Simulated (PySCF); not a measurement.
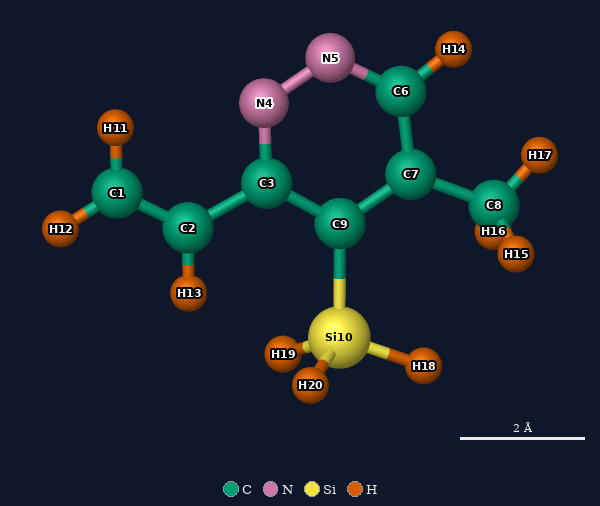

The structure as given in the input (ball-and-stick view, seen at a tilt; atoms are numbered from 1 in the order of the input). Bond lengths as drawn: C–C 1.34 to 1.50 Å, C–H 1.09 to 1.10 Å, C–N 1.33 to 1.34 Å, C–Si 1.89 Å, H–Si 1.49 Å and N–N 1.30 Å.

# What a change does: NMR shielding calculation on C7H10N2Si

System: C7H10N2Si, SMILES C=Cc1nncc(C)c1[SiH3].
Method of the first run: GIAO PBE0/pcSseg-1 NMR shielding, non-relativistic, IEF-PCM chloroform (PySCF 2.14.0).

The geometry comes from this level: PBE0-D3(BJ)/def2-SVP. Text and figures count atoms from 1; the logs count them from 0 in places.

The input, the first run:
```
{"job": {"kind": "nmr", "xc": "PBE0", "basis": "pcSseg-1", "solvent": "chloroform", "pop": true}, "charge": 0, "multiplicity": 1}
C      3.461342    -0.062780     0.565607
C      2.254287     0.409550     0.236980
C      1.018934    -0.390174     0.267156
N      1.166582    -1.667948     0.642196
N      0.136892    -2.466769     0.700684
C     -1.069221    -2.013060     0.383028
C     -1.335222    -0.697968    -0.019461
C     -2.741602    -0.301494    -0.353154
C     -0.234960     0.168438    -0.080981
Si    -0.368608     1.988739    -0.587571
H      3.573589    -1.103100     0.880393
H      4.346248     0.575872     0.524369
H      2.159525     1.454125    -0.076588
H     -1.879054    -2.746626     0.455636
H     -3.097799     0.508158     0.302026
H     -2.821973     0.062204    -1.388950
H     -3.424574    -1.154309    -0.239378
H     -1.784721     2.348734    -0.877283
H      0.449592     2.244546    -1.810678
H      0.132820     2.863908     0.513829
```

The first line tells a small driver script what to run in PySCF; the rest is the geometry in Å.

Command:
```bash
OMP_NUM_THREADS=1 python <driver script> task.json out
```

Hardware: 1 CPU thread, shared host.

Output (the first run):
```
coarse grid: 17552 points
cycle   1  E = -670.9770224491  dE =  1.395e+00  |g| = 3.756e-01  |ddm| = 4.468e+00
cycle   2  E = -670.9856785842  dE = -8.656e-03  |g| = 3.269e-01  |ddm| = 8.408e-01
cycle   3  E = -671.0107764267  dE = -2.510e-02  |g| = 7.449e-02  |ddm| = 3.283e-01
cycle   4  E = -671.0118826862  dE = -1.106e-03  |g| = 3.520e-02  |ddm| = 9.870e-02
cycle   5  E = -671.0121850665  dE = -3.024e-04  |g| = 8.141e-03  |ddm| = 3.681e-02
cycle   6  E = -671.0121985764  dE = -1.351e-05  |g| = 3.771e-03  |ddm| = 1.179e-02
cycle   7  E = -671.0122020412  dE = -3.465e-06  |g| = 8.606e-04  |ddm| = 4.375e-03
final grid: 166088 points
cycle   8  E = -671.0692734677  dE = -4.448e-05  |g| = 6.969e-03  |ddm| = 6.013e-02
cycle   9  E = -671.0692730268  dE =  4.409e-07  |g| = 7.292e-03  |ddm| = 1.662e-02
cycle  10  E = -671.0692854000  dE = -1.237e-05  |g| = 1.543e-03  |ddm| = 8.293e-03
cycle  11  E = -671.0692859675  dE = -5.675e-07  |g| = 2.840e-04  |ddm| = 1.853e-03
cycle  12  E = -671.0692859847  dE = -1.722e-08  |g| = 1.106e-04  |ddm| = 4.068e-04
cycle  13  E = -671.0692859875  dE = -2.811e-09  |g| = 3.038e-05  |ddm| = 1.140e-04
cycle  14  E = -671.0692859877  dE = -1.953e-10  |g| = 1.035e-05  |ddm| = 3.956e-05
converged SCF energy = -671.0692859877

GIAO shielding tensors (ppm)
atom      isotropic    diamagn.    paramagn.     s11        s22        s33       span
  0 C       51.986     251.300    -199.313    -64.902     47.887    172.974    237.876
  1 C       43.459     259.707    -216.248    -73.824     62.551    141.650    215.475
  2 C       21.999     252.343    -230.344   -101.644     15.903    151.738    253.382
  3 N     -161.624     327.446    -489.069   -543.207   -188.774    247.110    790.318
  4 N     -186.357     326.191    -512.548   -592.281   -212.563    245.771    838.052
  5 C       28.419     248.660    -220.242    -93.530     46.392    132.394    225.924
  6 C       34.590     263.311    -228.721    -82.312      6.817    179.264    261.577
  7 C      161.220     246.184     -84.964    147.936    156.517    179.208     31.271
  8 C       53.680     260.002    -206.322    -41.521     25.296    177.264    218.785
  9 Si     434.695     882.888    -448.193    419.066    427.325    457.693     38.628
 10 H       23.412      30.833      -7.421     20.916     21.950     27.370      6.454
 11 H       24.992      27.005      -2.013     22.403     24.105     28.469      6.065
 12 H       24.201      33.382      -9.181     20.768     20.801     31.033     10.265
 13 H       22.203      30.642      -8.439     19.162     19.376     28.070      8.907
 14 H       28.596      28.858      -0.262     23.760     28.342     33.685      9.925
 15 H       28.616      28.883      -0.267     23.754     28.403     33.692      9.937
 16 H       28.975      28.197       0.778     24.069     27.747     35.109     11.039
 17 H       26.562      29.912      -3.351     21.757     27.279     30.649      8.892
 18 H       26.759      29.785      -3.026     23.220     25.443     31.615      8.396
 19 H       26.769      29.810      -3.041     23.163     25.547     31.595      8.432
```

For the second run the input was changed thus:
```diff
-"solvent": "chloroform"
-"pop": true
+"solvent": "dichloromethane"
+"pop": false
```

Predict how the results change.

The total energy of the second run is 1.1 kcal/mol lower: the change of the electrostatic solvation energy at this fixed geometry, without cavity or dispersion terms. The HOMO goes from −6.84 to −6.90 eV. The dipole moment goes from 4.87 to 5.13 D. Of all shieldings, the largest change is that of N5, by +4.4 ppm. The number of SCF iterations is the same.

Output (the second run):
```
coarse grid: 17552 points
cycle   1  E = -670.9791844029  dE =  1.393e+00  |g| = 3.739e-01  |ddm| = 4.468e+00
cycle   2  E = -670.9877529571  dE = -8.569e-03  |g| = 3.250e-01  |ddm| = 8.256e-01
cycle   3  E = -671.0125852908  dE = -2.483e-02  |g| = 7.341e-02  |ddm| = 3.189e-01
cycle   4  E = -671.0136684965  dE = -1.083e-03  |g| = 3.462e-02  |ddm| = 1.016e-01
cycle   5  E = -671.0139611480  dE = -2.927e-04  |g| = 8.098e-03  |ddm| = 3.637e-02
cycle   6  E = -671.0139745335  dE = -1.339e-05  |g| = 3.623e-03  |ddm| = 1.108e-02
cycle   7  E = -671.0139776587  dE = -3.125e-06  |g| = 8.390e-04  |ddm| = 4.218e-03
final grid: 166088 points
cycle   8  E = -671.0710340681  dE = -4.480e-05  |g| = 6.836e-03  |ddm| = 5.979e-02
cycle   9  E = -671.0710346289  dE = -5.609e-07  |g| = 6.852e-03  |ddm| = 1.595e-02
cycle  10  E = -671.0710458148  dE = -1.119e-05  |g| = 1.265e-03  |ddm| = 7.454e-03
cycle  11  E = -671.0710461761  dE = -3.613e-07  |g| = 2.842e-04  |ddm| = 1.487e-03
cycle  12  E = -671.0710461931  dE = -1.701e-08  |g| = 1.045e-04  |ddm| = 3.847e-04
cycle  13  E = -671.0710461957  dE = -2.549e-09  |g| = 2.821e-05  |ddm| = 1.090e-04
cycle  14  E = -671.0710461959  dE = -1.769e-10  |g| = 8.524e-06  |ddm| = 3.494e-05
converged SCF energy = -671.0710461959

GIAO shielding tensors (ppm)
atom      isotropic    diamagn.    paramagn.     s11        s22        s33       span
  0 C       52.152     251.408    -199.256    -64.708     48.042    173.123    237.831
  1 C       43.261     259.646    -216.385    -74.115     61.986    141.912    216.027
  2 C       21.879     252.431    -230.551   -101.735     15.625    151.747    253.481
  3 N     -157.443     327.737    -485.179   -532.550   -186.965    247.188    779.738
  4 N     -181.923     326.615    -508.538   -580.513   -211.024    245.767    826.281
  5 C       28.130     248.696    -220.566    -93.606     45.151    132.846    226.452
  6 C       33.637     263.165    -229.528    -83.113      4.727    179.297    262.410
  7 C      161.252     246.185     -84.933    148.179    156.287    179.291     31.112
  8 C       52.872     259.919    -207.047    -42.420     23.706    177.331    219.751
  9 Si     434.489     882.873    -448.384    418.762    427.410    457.295     38.533
 10 H       23.442      30.872      -7.430     20.965     21.963     27.399      6.434
 11 H       24.956      26.973      -2.017     22.407     24.027     28.434      6.026
 12 H       24.154      33.298      -9.144     20.726     20.765     30.971     10.245
 13 H       22.179      30.566      -8.387     19.230     19.312     27.995      8.765
 14 H       28.562      28.794      -0.231     23.722     28.299     33.666      9.944
 15 H       28.584      28.820      -0.236     23.717     28.362     33.673      9.956
 16 H       28.930      28.114       0.817     24.006     27.703     35.082     11.077
 17 H       26.539      29.875      -3.336     21.731     27.249     30.638      8.906
 18 H       26.757      29.776      -3.018     23.215     25.446     31.612      8.396
 19 H       26.768      29.801      -3.034     23.159     25.551     31.592      8.433
```

The two runs side by side:

| quantity | the first run | the second run |
| --- | --- | --- |
| outcome | converged | converged |
| total energy (hartree) | −671.069286 | −671.071046 |
| HOMO (eV) | −6.84 | −6.90 |
| LUMO (eV) | −1.70 | −1.71 |
| dipole moment (D) | 4.87 | 5.13 |
| shielding of C2 (ppm) | 43.5 | 43.3 |
| shielding of N4 (ppm) | −161.6 | −157.4 |
| shielding of N5 (ppm) | −186.4 | −181.9 |
| shielding of C6 (ppm) | 28.4 | 28.1 |
| shielding of C7 (ppm) | 34.6 | 33.6 |
| shielding of C9 (ppm) | 53.7 | 52.9 |
| shielding of Si10 (ppm) | 434.7 | 434.5 |
| SCF iterations | 14 | 14 |
| basis functions | 227 | 227 |
| wall time (shared host) | 38 s | 35 s |

Hardware for the timed runs behind this: one thread of Arm Neoverse V2. The machines were shared with other jobs.
